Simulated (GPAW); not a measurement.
## Quasiparticle gap of HfSeS (1T multilayer) in GPAW

How does a plane-wave GW calculation on HfSeS (1T multilayer) run from the first input to the gap?

Program: GPAW 26.7.0. Level of theory: LDA and many-body steps on it, plane waves. Results are calculated unless marked as measured.

### 1. Set-up

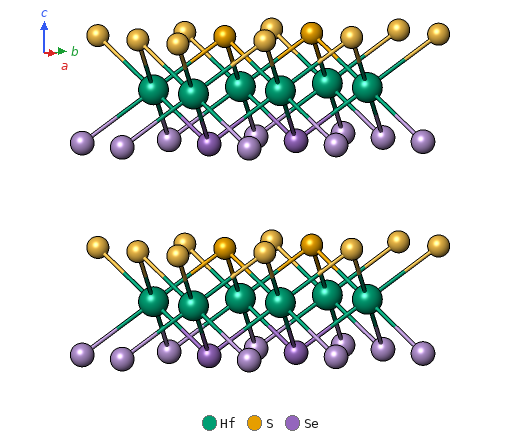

Start, viewed from the side, with the c axis up; hafnium teal, sulfur orange, selenium purple. 1×2×1 cells are drawn. Some periodic images of atoms are drawn too.

The cell holds 6 atoms: 2 Hf, 2 S and 2 Se. Cell: a = 3.705 Å, b = 3.705 Å, c = 20.100 Å, α = 90.0°, β = 90.0°, γ = 120.0°. It derives from HfSeS. Vacuum lies along c.

The start is a generated structure, not a measured one. Spin-orbit coupling is left out unless a step names it.

### 2. Relaxation

This step: GPAW 26.7.0; DFT, LDA, plane waves, PAW.

A relaxation at this level of theory: leftover forces would pass straight into the levels.

run.py reads:

```python
import json
import numpy as np
from gpaw.mpi import world
from ase import Atoms
from ase.constraints import FixSymmetry
from ase.filters import FrechetCellFilter
from ase.optimize import BFGS
from gpaw import GPAW, PW, FermiDirac

atoms = Atoms(['Hf', 'S', 'Se', 'Hf', 'S', 'Se'],
    cell=[[3.7050000000, 0.0000000000, 0.0000000000],
      [-1.8525000000, 3.2086241210, 0.0000000000],
      [0.0000000000, 0.0000000000, 20.1000000000]],
    scaled_positions=[[0.0000000000, 0.0000000000, 0.3495024876],
      [0.3333333333, 0.6666666667, 0.4241293532],
      [0.6666666667, 0.3333333333, 0.2748756218],
      [0.0000000000, 0.0000000000, 0.6504975124],
      [0.3333333333, 0.6666666667, 0.7251243782],
      [0.6666666667, 0.3333333333, 0.5758706468]],
    pbc=(True, True, False))
atoms.set_constraint(FixSymmetry(atoms))
atoms.calc = GPAW(mode=PW(550),
    xc='LDA',
    kpts={'size': (9, 9, 1), 'gamma': True},
    occupations=FermiDirac(0.02),
    convergence={'density': 1e-5},
    txt='relax.txt')
steps = []
opt = BFGS(FrechetCellFilter(atoms, mask=[1, 1, 0, 0, 0, 1]), logfile='bfgs.log')
opt.attach(lambda: steps.append([atoms.get_potential_energy(), atoms.cell[:], atoms.positions.copy(), atoms.get_forces()]))
converged = opt.run(fmax=0.03, steps=50)
res = {'converged': bool(converged), 'steps': steps, 'cell': atoms.cell[:], 'frac': atoms.get_scaled_positions()}

if world.rank == 0:
    with open('result.json', 'w') as f:
        json.dump(res, f, default=lambda x: x.tolist())
```

Started as:

```
> mpirun -n 8 gpaw python run.py
```

Numbers of over 12 decimals in the logs are rounded to 6 here.

The program printed:

```text
Step     Time          Energy          fmax
BFGS:    0       -42.642568        1.731410
BFGS:    1       -42.769787        1.186101
BFGS:    2       -42.909413        0.400870
[...]
BFGS:   16       -42.960104        0.063852
BFGS:   17       -42.960607        0.016629
```

Elapsed: 5.5 min, on 8 MPI ranks of Arm Neoverse V1, shared host; peak memory 2.5 GiB.

Relaxation path:

```tsv
step	energy less that of the first step (eV)	largest force (eV/Å)
1	0.0000	1.7314
2	-0.1272	1.1861
3	-0.2668	0.2794
4	-0.2730	0.1841
5	-0.2920	0.2390
6	-0.2956	0.2622
7	-0.3019	0.2291
8	-0.3069	0.1935
9	-0.3101	0.0856
10	-0.3108	0.0357
11	-0.3109	0.0325
12	-0.3110	0.0417
13	-0.3114	0.0583
14	-0.3122	0.0789
15	-0.3139	0.1020
16	-0.3162	0.1008
17	-0.3175	0.0639
18	-0.3180	0.0166
```

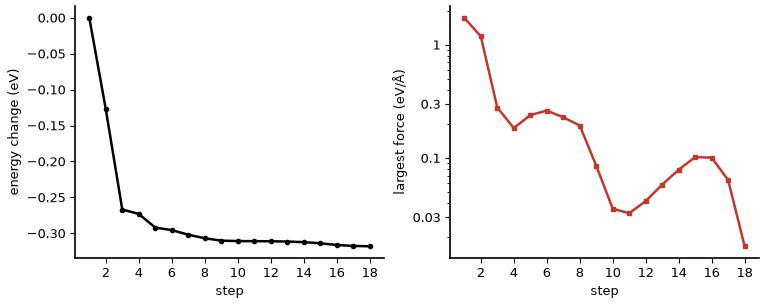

Energy and largest force along the relaxation.

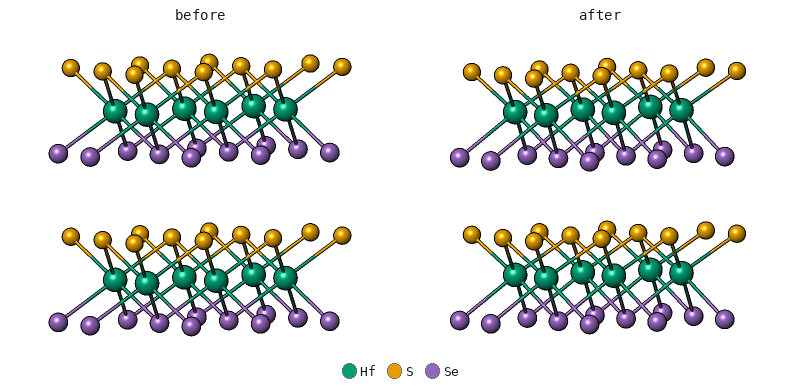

The structure before and after the relaxation, drawn at the same scale.

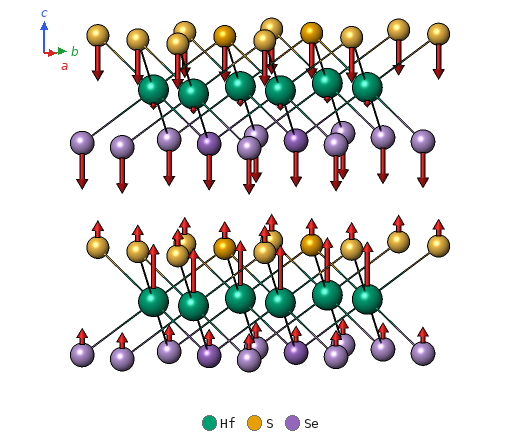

Displacements in the relaxation, exaggerated; the longest in the cell stands for 0.18 Å. 1×2×1 cells are drawn. Some periodic images of atoms are drawn too.

The atoms that moved most (Å):

```tsv
atom	dx	dy	dz	length
Hf1	0.000	0.000	0.179	0.179
Se6	0.000	0.000	-0.144	0.144
S5	0.000	0.000	-0.143	0.143
S2	0.000	0.000	0.071	0.071
Se3	0.000	0.000	0.067	0.067
Hf4	0.000	0.000	-0.029	0.029
```

Final coordinates:

```cif
data_structure
_symmetry_space_group_name_H-M 'P 1'
_symmetry_Int_Tables_number 1
_cell_length_a 3.6180
_cell_length_b 3.6180
_cell_length_c 20.1000
_cell_angle_alpha 90.000
_cell_angle_beta 90.000
_cell_angle_gamma 120.000
_cell_volume 227.86
loop_
_atom_site_label
_atom_site_type_symbol
_atom_site_fract_x
_atom_site_fract_y
_atom_site_fract_z
_atom_site_occupancy
Hf1 Hf 0.00000 0.00000 0.35840 1
S2 S 0.33333 0.66667 0.42762 1
Se3 Se 0.66667 0.33333 0.27819 1
Hf4 Hf 0.00000 0.00000 0.64902 1
S5 S 0.33333 0.66667 0.71799 1
Se6 Se 0.66667 0.33333 0.56869 1
```

### 3. Ground state

The ground-state density comes first.

run.py reads:

```python
import json
import numpy as np
from gpaw.mpi import world
from ase import Atoms
from gpaw import GPAW, PW, FermiDirac

atoms = Atoms(['Hf', 'S', 'Se', 'Hf', 'S', 'Se'],
    cell=[[3.6179830313, 0.0000000000, 0.0000000000],
      [-1.8089915157, 3.1332652156, 0.0000000000],
      [0.0000000000, 0.0000000000, 20.1000000000]],
    scaled_positions=[[0.0000000000, 0.0000000000, 0.3583951532],
      [0.3333333333, 0.6666666667, 0.4276239427],
      [0.6666666667, 0.3333333333, 0.2781936082],
      [0.0000000000, 0.0000000000, 0.6490198730],
      [0.3333333333, 0.6666666667, 0.7179932233],
      [0.6666666667, 0.3333333333, 0.5686948156]],
    pbc=(True, True, False))
calc = GPAW(mode=PW(450),
    xc='LDA',
    kpts={'size': (12, 12, 1), 'gamma': True},
    occupations=FermiDirac(0.001),
    nbands=-9,
    convergence={'density': 1e-6, 'bands': -3},
    maxiter=100,
    txt='gs.txt')
atoms.calc = calc
res = {'energy': atoms.get_potential_energy(), 'forces': atoms.get_forces(), 'stress': atoms.get_stress()}
kpts = calc.get_ibz_k_points()
res['kpts'] = kpts
res['eigenvalues'] = [calc.get_eigenvalues(kpt=k) for k in range(len(kpts))]
res['n_electrons'] = calc.get_number_of_electrons()
calc.write('gs.gpw')

if world.rank == 0:
    with open('result.json', 'w') as f:
        json.dump(res, f, default=lambda x: x.tolist())
```

Started as:

```
> mpirun -n 8 gpaw python run.py
```

The program printed:

```text
__  _  _
 | _ |_)|_||  |
 |__||  | ||/\| - 26.7.0

Input parameters:
  mode=PW(ecut=450.000000),
  convergence={'density': 1e-06, 'bands': -3},
  kpts=MonkhorstPack(size=(12, 12, 1), gamma=True),
  maxiter=100,
  nbands=-9,
  occupations=Occupations(name='fermi-dirac', width=0.001, fixmagmom=False),
  xc=XC(name='LDA')
  [... matrices ...]
Diagonalizing LCAO Hamiltonian
Converting LCAO to pw mode

         S

       Hf
            Se

         S

       Hf

            Se

Atoms  # Å, Bohr magnetons
|   | symbol |         x |        y |         z |    initial magnetic moments |
| 0 |     Hf |  0.000000 | 0.000000 |  7.203743 | ( 0.0000,  0.0000,  0.0000) |
| 1 |      S | -0.000000 | 2.088843 |  8.595241 | ( 0.0000,  0.0000,  0.0000) |
| 2 |     Se |  1.808992 | 1.044422 |  5.591692 | ( 0.0000,  0.0000,  0.0000) |
| 3 |     Hf |  0.000000 | 0.000000 | 13.045299 | ( 0.0000,  0.0000,  0.0000) |
| 4 |      S | -0.000000 | 2.088843 | 14.431664 | ( 0.0000,  0.0000,  0.0000) |
| 5 |     Se |  1.808992 | 1.044422 | 11.430766 | ( 0.0000,  0.0000,  0.0000) |

Unit cell  # Å
| periodic |         x |        y |         z |   lengths |     angles |
|      yes |  3.617983 | 0.000000 |  0.000000 |  3.617983 |  90.000000 |
|      yes | -1.808992 | 3.133265 |  0.000000 |  3.617983 |  90.000000 |
|       no |  0.000000 | 0.000000 | 20.100000 | 20.100000 | 120.000000 |

Number of symmetries: 6
Symmetry operations  # r_c * U_cc + t_c -> r_c
|   | kind |            matrix            |
| 0 |  σ   |  1, 1, 0,  0,-1, 0,  0, 0, 1 |
| 1 |  E   |  1, 0, 0,  0, 1, 0,  0, 0, 1 |
| 2 |  C3  |  0, 1, 0, -1,-1, 0,  0, 0, 1 |
| 3 |  σ   |  0,-1, 0, -1, 0, 0,  0, 0, 1 |
| 4 |  σ   | -1, 0, 0,  1, 1, 0,  0, 0, 1 |
| 5 |  C3  | -1,-1, 0,  1, 0, 0,  0, 0, 1 |

BZ-sampling:
  Number of BZ points: 144
  Number of IBZ points: 19

  Monkhorst-Pack size: [12, 12, 1]
  Monkhorst-Pack shift: [0.041667, 0.041667, 0.0]

K-points  # in reciprocal-cell coordinates
|     |                                coordinates |     weight |
|   0 | ( -0.00000000,  -0.00000000,   0.00000000) | 0.00694444 |
|   1 | (  0.08333333,  -0.00000000,   0.00000000) | 0.04166667 |
|   2 | (  0.16666667,  -0.08333333,   0.00000000) | 0.04166667 |
|   3 | (  0.16666667,  -0.00000000,   0.00000000) | 0.04166667 |
|   4 | (  0.25000000,  -0.08333333,   0.00000000) | 0.08333333 |
|   5 | (  0.25000000,  -0.00000000,   0.00000000) | 0.04166667 |
|   6 | (  0.33333333,  -0.16666667,   0.00000000) | 0.04166667 |
|   7 | (  0.33333333,  -0.08333333,   0.00000000) | 0.08333333 |
|   8 | (  0.33333333,  -0.00000000,   0.00000000) | 0.04166667 |
|   9 | (  0.33333333,   0.33333333,   0.00000000) | 0.01388889 |
| ... |                                            |            |
|  18 | (  0.50000000,   0.50000000,   0.00000000) | 0.02083333 |

Plane wave coefficients: 4971
Cutoff: 450.000000 eV

Spin-components: 1 (collinear spins)
Bands:           33
Projectors:      32
Spin-degeneracy: 2
Datatype:        complex128

  Storage: CPU
  Wave functions: 49_568_112 bytes (6_196_014 per core)
  Projectors: 46_563_984 bytes (5_820_498 per core)
  [... matrices ...]
Parallelization:
  kpt:    4
  domain: 2
  band:   1

Density:
  Valence electrons: 48.0
  Components: 1
  Grid points: [ 18  18 100]
  Charge: 0.0  # |e|

Potential:
  Grid points: [ 18  18 100]

species:
  Hf:
    name:    Hafnium
    Z:       72.0
    valence: 12
    core:    60
    charge:  0.0  # [|e|]
    compensation charges:
      type: gauss
      rc: 0.41  # [Å]
      lmax: 2
    cutoffs:
      filter: 2.36  # [Å]
      core: 4.02  # [Å]
    projectors
    | kind |    occ | energy [eV] | rcut [Å] |
    |   5s |  2.000 |     -66.988 |    1.397 |
    |   6s |  2.000 |      -5.250 |    1.397 |
    |   5p |  6.000 |     -35.740 |    1.307 |
    |   6p |  0.000 |      -1.470 |    1.307 |
    |   5d |  2.000 |      -2.880 |    1.334 |
    |    d |        |      24.331 |    1.334 |

    Using partial waves for Hf as LCAO basis

  S:
    name:    Sulfur
    Z:       16.0
    valence: 6
    core:    10
    charge:  0.0  # [|e|]
    compensation charges:
      type: gauss
      rc: 0.24  # [Å]
      lmax: 2
    cutoffs:
      filter: 1.77  # [Å]
      core: 1.66  # [Å]
    projectors
    | kind |    occ | energy [eV] | rcut [Å] |
    |   3s |  2.000 |     -17.278 |    0.974 |
    |   3p |  4.000 |      -7.106 |    0.979 |
    |    s |        |       9.933 |    0.974 |
    |    p |        |      20.105 |    0.979 |
    |    d |        |       0.000 |    0.900 |

    Using partial waves for S as LCAO basis

  Se:
    name:    Selenium
    Z:       34.0
    valence: 6
    core:    28
    charge:  0.0  # [|e|]
    compensation charges:
      type: gauss
      rc: 0.27  # [Å]
      lmax: 2
    cutoffs:
      filter: 1.77  # [Å]
      core: 2.67  # [Å]
    projectors
    | kind |    occ | energy [eV] | rcut [Å] |
    |   4s |  2.000 |     -17.472 |    0.847 |
    |   4p |  4.000 |      -6.656 |    1.005 |
    |    s |        |       9.739 |    0.847 |
    |    p |        |      20.555 |    1.005 |
    |    d |        |       0.000 |    0.847 |

    Using partial waves for Se as LCAO basis

Reference energy: -972966.172144  # eV

eigensolver:
  PPCG
  Converge bands: -3
  niter=2

density mixing:
  MSR1-Mixer
  Pratt-step length: 0.05
  Maximum mixing coefficient: 0.75
  Old densities: 10
  SVD Regularization: 0.005
  Good broyden scale: 1.0
  Trust region scale: 1.0
  Backstep threshold: 4.0
  History deletion threshold: 6.0
  Fourier metric: weight=20.0, sigma=0.015

occupation numbers:
  Fermi-Dirac:
    width: 0.0010  # eV

poisson solver:
  ecut: 3600.000000  # eV

xc functional:
  name: None

Initialization done in: 2.693 s

convergence criteria:
- Maximum integral of absolute [dens]ity change: 1e-06 electrons / valence electron
- Maximum [total energy] change in last 3 cyles: 0.0005 eV / valence electron
- Maximum integral of absolute [eigenst]ate change: 4e-08 eV^2 / valence electron
maximum number of iterations: 100

SCF iterations
|iter     |     time |      energy | eigst |  dens |
|iter:   1|  |  -44.165651 | +0.65 |       |
|iter:   2|  |  -43.921702 | -0.81 | -1.06 |
|iter:   3|  |  -43.057865 | -0.78 | -1.12 |
|iter:   4|  |  -42.977167 | -1.04 | -1.51 |
|iter:   5|  |  -43.021908 | -1.42 | -1.82 |
|iter:   6|  |  -42.953260 | -1.74 | -1.86 |
|iter:   7|  |  -42.950991 | -2.34 | -2.16 |
|iter:   8|  |  -42.943686c| -2.82 | -2.40 |
|iter:   9|  |  -42.943664c| -3.90 | -3.19 |
|iter:  10|  |  -42.943652c| -5.07 | -3.49 |
|iter:  11|  |  -42.943652c| -5.90 | -3.87 |
|iter:  12|  |  -42.943652c| -6.51 | -4.62 |
|iter:  13|  |  -42.943652c| -6.99 | -5.16 |
|iter:  14|  |  -42.943652c| -7.39 | -5.65 |
|iter:  15|  |  -42.943652c| -7.63c| -6.22c|

Converged in 15 steps
SCF loop duration: 20.070 s (1.338 s/step)
Energy contributions relative to reference atoms: (reference = -972966.172144)
  [... matrices ...]
Energy contributions:
  Kinetic:          52.906836
  Coulomb:         -54.929084
  Zero:             -0.861686
  External:          0.000000
  Xc:              -40.059718
  Entropy:          -0.000000
  Spinorbit:         0.000000
  ----------------------------
  Free energy:     -42.943652
  Extrapolated:    -42.943652

dipole moment: (-12.189901, -23.381281, 0.006868)  # |e|*Ang

Fermi level: 1.538
Eigenvalues  # (at kpt = [-0.000, -0.000, 0.000])
| band index |      eig [eV] | occ [0-2] |
|          0 |       -60.902 |     2.000 |
|        ... |               |           |
|         16 |        -1.747 |     2.000 |
|         17 |        -1.747 |     2.000 |
|         18 |        -0.674 |     2.000 |
|         19 |         0.516 |     2.000 |
|         20 |         1.174 |     2.000 |
|         21 |         1.174 |     2.000 |
|         22 |         1.289 |     2.000 |
|         23 |         1.289 |     2.000 |
|         24 |         2.681 |     0.000 |
[...]
|         31 |         6.338 |     0.000 |
|         32 |         6.342 |     0.000 |

Gap: 0.450 eV
Transition (v -> c):
  (s=0, k=0, n=23, [-0.00, -0.00, 0.00]) -> (s=0, k=18, n=24, [0.50, 0.50, 0.00])
Direct/indirect transitions are different
Direct gap: 1.392 eV
Transition at: (s=0, k=0, n=23, [-0.00, -0.00, 0.00])
vacuum-level: 7.084  # V

Forces  # eV/Ang
|        x |       y |        z |
|  0.00000 | 0.00000 |  0.00332 |  # Hf   0
| -0.00000 | 0.00000 | -0.00238 |  # S    1
|  0.00000 | 0.00000 | -0.00379 |  # Se   2
|  0.00000 | 0.00000 |  0.01973 |  # Hf   3
| -0.00000 | 0.00000 | -0.00922 |  # S    4
|  0.00000 | 0.00000 | -0.00775 |  # Se   5

Force computation time: 0.186  # s

Stress tensor  # eV/Ang^3
|        x |        y |        z |
| 0.000715 | 0.000000 | 0.000000 |
| 0.000000 | 0.000715 | 0.000000 |
| 0.000000 | 0.000000 | 0.000404 |

Stress computation time: 1.221  # s

# Writing to gs.gpw (mode='')
  [... matrices ...]
```

Wall time 27 s (8 MPI ranks); peak memory 1.5 GiB.

This step gave:

| Quantity | Value |
| --- | --- |
| total energy | -42.94 eV |
| gap | 0.4501 eV |
| k of the valence top | 0, 0, 0 |
| k of the conduction bottom | 0.5, 0.5, 0 |
| least direct gap | 1.392 eV |

The gap is indirect, with the least direct gap 0.94 eV higher.

### 4. Bands along the symmetry lines

Levels along a band path, at the cheap level, show where the edges lie and whether the meshes to come will hold them.

run.py reads:

```python
import json
import numpy as np
from gpaw.mpi import world
from gpaw import GPAW

path = [[0.000000, 0.000000, 0.000000],
    [0.062500, 0.000000, 0.000000],
    [0.125000, 0.000000, 0.000000],
    [0.187500, 0.000000, 0.000000],
    [0.250000, 0.000000, 0.000000],
    [0.312500, 0.000000, 0.000000],
    [0.375000, 0.000000, 0.000000],
    [0.437500, 0.000000, 0.000000],
    [0.500000, 0.000000, 0.000000],
    [0.479167, 0.041667, 0.000000],
    [0.458333, 0.083333, 0.000000],
    [0.437500, 0.125000, 0.000000],
    [0.416667, 0.166667, 0.000000],
    [0.395833, 0.208333, 0.000000],
    [0.375000, 0.250000, 0.000000],
    [0.354167, 0.291667, 0.000000],
    [0.333333, 0.333333, 0.000000],
    [0.291667, 0.291667, 0.000000],
    [0.250000, 0.250000, 0.000000],
    [0.208333, 0.208333, 0.000000],
    [0.166667, 0.166667, 0.000000],
    [0.125000, 0.125000, 0.000000],
    [0.083333, 0.083333, 0.000000],
    [0.041667, 0.041667, 0.000000],
    [0.000000, 0.000000, 0.000000]]
calc = GPAW('gs.gpw').fixed_density(kpts=path,
    symmetry='off',
    nbands=34,
    convergence={'bands': 30},
    txt='bands.txt')
res = {}
kpts = calc.get_ibz_k_points()
res['kpts'] = kpts
res['eigenvalues'] = [calc.get_eigenvalues(kpt=k) for k in range(len(kpts))]
res['n_electrons'] = calc.get_number_of_electrons()

if world.rank == 0:
    with open('result.json', 'w') as f:
        json.dump(res, f, default=lambda x: x.tolist())
```

Started as:

```
> mpirun -n 8 gpaw python run.py
```

The program printed:

```text
Diagonalizing LCAO Hamiltonian
Converting LCAO to pw mode
convergence criteria:
- Maximum integral of absolute [eigenst]ate change: 4e-08 eV^2 / valence electron
maximum number of iterations: 100

SCF iterations
|iter     |     time |      energy | eigst |  dens |
|iter:   1|  |             | +0.40 |       |
|iter:   2|  |             | -0.84 |       |
|iter:   3|  |             | -1.84 |       |
[...]
|iter:  12|  |             | -6.63 |       |
|iter:  13|  |             | -7.11 |       |
|iter:  14|  |             | -7.59c|       |
SCF steps: 14
  __  _  _
 | _ |_)|_||  |
 |__||  | ||/\| - 26.7.0

Input parameters:
  mode=PW(ecut=450.000000),
  convergence={'bands': 30},
  gpts=array([ 18,  18, 100]),
  kpts=KPoints(kpts=array([[0.      , 0.      , 0.      ],
         [0.0625  , 0.      , 0.      ],
         [0.125   , 0.      , 0.      ],
         [0.1875  , 0.      , 0.      ],
[...]
[0.479167, 0.041667, 0.      ],
         [0.458333, 0.083333, 0.      ],
[...]
[0.416667, 0.166667, 0.      ],
[...]
[0.25    , 0.25    , 0.      ],
[...]
[0.125   , 0.125   , 0.      ],
         [0.083333, 0.083333, 0.      ],
         [0.041667, 0.041667, 0.      ],
         [0.      , 0.      , 0.      ]])),
  maxiter=100,
  nbands=34,
  occupations=Occupations(name='fermi-dirac', width=0.001, fixmagmom=False),
  parallel={},
  symmetry=Symmetry(point_group=False, time_reversal=False),
  xc=XC(name='LDA')
  [... matrices ...]
timing:  # [seconds]
  Total: 0.104  # ━━━━━━━━━━━━━━━━━━━━━━━━━━━━━━━━━━━━━━━━━━━━━━━━━━━━━━━━━━━
```

Wall time 38 s (8 MPI ranks); peak memory 1.6 GiB; 3.7 min of CPU time.

This step gave:

| Property | Result |
| --- | --- |
| gap | 0.4501 eV |
| k of the valence top | 0, 0, 0 |
| k of the conduction bottom | 0.5, 0, 0 |
| least direct gap | 1.392 eV |

The gap is 0.450 eV, as in the run before at this level.

The electronic bands at the labelled points (eV, zero at the top of the highest filled band):

```tsv
point	band 21	band 22	band 23	band 24	band 25	band 26	band 27	band 28
Γ	-0.12	-0.12	0.00	0.00	1.39	1.39	1.43	1.43
M	-2.12	-1.45	-1.33	-1.14	0.45	0.55	3.49	3.50
K	-2.34	-2.31	-2.20	-2.18	2.15	2.23	2.68	2.84
Γ	-0.12	-0.12	0.00	0.00	1.39	1.39	1.43	1.43
```

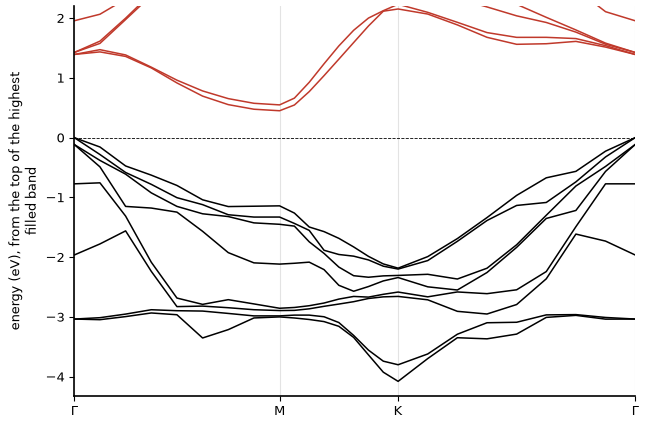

Electronic bands along the path; lines of filled and empty bands in two colours.

### 5. Empty states on the mesh, 9×9×1 mesh, 380 bands

The sums over transitions need many empty states on a uniform mesh; this step solves for them.

run.py reads:

```python
import json
import numpy as np
from gpaw.mpi import world
from gpaw import GPAW

calc = GPAW('gs.gpw').fixed_density(kpts={'size': (9, 9, 1), 'gamma': True},
    parallel={'domain': 1, 'band': 1},
    txt='nscf.txt')
calc.diagonalize_full_hamiltonian(nbands=380)
calc.write('full.gpw', mode='all')
res = {}
kpts = calc.get_ibz_k_points()
res['kpts'] = kpts
res['eigenvalues'] = [calc.get_eigenvalues(kpt=k) for k in range(len(kpts))]
res['n_electrons'] = calc.get_number_of_electrons()

if world.rank == 0:
    with open('result.json', 'w') as f:
        json.dump(res, f, default=lambda x: x.tolist())
```

Started as:

```
> mpirun -n 8 gpaw python run.py
```

The program printed:

```text
Diagonalizing LCAO Hamiltonian
Converting LCAO to pw mode
convergence criteria:
- Maximum integral of absolute [eigenst]ate change: 4e-08 eV^2 / valence electron
maximum number of iterations: 100

SCF iterations
|iter     |     time |      energy | eigst |  dens |
|iter:   1|  |             | +0.39 |       |
|iter:   2|  |             | -0.83 |       |
|iter:   3|  |             | -1.79 |       |
[...]
|iter:  14|  |             | -7.00 |       |
|iter:  15|  |             | -7.37 |       |
|iter:  16|  |             | -7.70c|       |
SCF steps: 16
  __  _  _
 | _ |_)|_||  |
 |__||  | ||/\| - 26.7.0

Input parameters:
  mode=PW(ecut=450.000000),
  convergence={'density': 1e-06, 'bands': -3},
  gpts=array([ 18,  18, 100]),
  kpts=MonkhorstPack(size=(9, 9, 1), gamma=True),
  maxiter=100,
  nbands=33,
  occupations=Occupations(name='fermi-dirac', width=0.001, fixmagmom=False),
  parallel={'domain': 1, 'band': 1},
  xc=XC(name='LDA')
Matrix size: 4941x4941
# Writing to full.gpw (mode='all')
  [... matrices ...]

timing:  # [seconds]
  Total: 297.083  # ━━━━━━━━━━━━━━━━━━━━━━━━━━━━━━━━━━━━━━━━━━━━━━━━━━━━━━━━━
```

It took 5.4 min on 8 MPI ranks; peak memory 14 GiB; 38 min of CPU time.

This step gave:

| Item | Value |
| --- | --- |
| gap | 0.4702 eV |
| k of the valence top | 0, 0, 0 |
| k of the conduction bottom | 0.4444, 0, 0 |
| least direct gap | 1.392 eV |
| k points computed | 12 |
| lowest point of the top converged band, above the valence top | 73.1157 eV |

On this mesh the gap is 0.470 eV.

[end of part 1 of 2]

[Paths, hosts, dates, memory and timing lines, banners, echoed tables and standing remarks are left out of the program output.]

[Logs are printed without paths, hosts, clocks, repeated set-up lines and the standing remarks that a program may print on its own settings, such as how far it seeks lower states.]

[Runs of the session that timed out or met a known fault of the program may be left out.]

[Hosts, paths, dates, database ids (printed as entryN), source tags and the programs' standing remarks are cut or masked in the printed files.]
